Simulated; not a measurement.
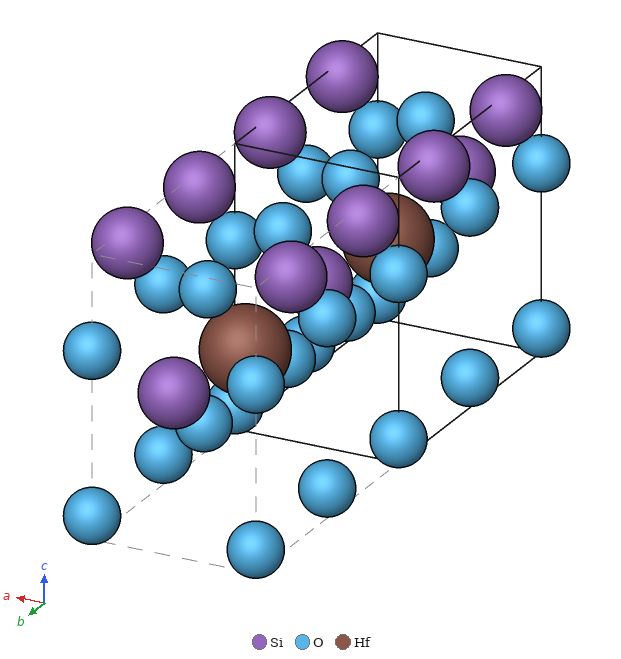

The crystal in a spheres-only representation, seen from a general direction. The conventional unit cell (solid box) is repeated to 1×2×1 cells.

HfSi$_{3}$O$_{8}$, space group Pmm2 (No. 25), a = 3.44 Å, b = 5.81 Å, c = 5.82 Å, α = 90.00°, β = 90.00°, γ = 90.00°.

Level of theory and settings: unnamed code, difference of finished runs, DFT, PBE, plane waves, PAW, 420 eV cutoff.

Is it conducting or gapped at this level?

An insulator at this level, with a gap of 3.93 eV.

Its origin is a structure type filled with these elements by a generator (whether the compound takes this form wasn't checked). Earlier steps of the study may have refined or changed the cell and positions. It was run through an electronic-structure code as a DFT input.
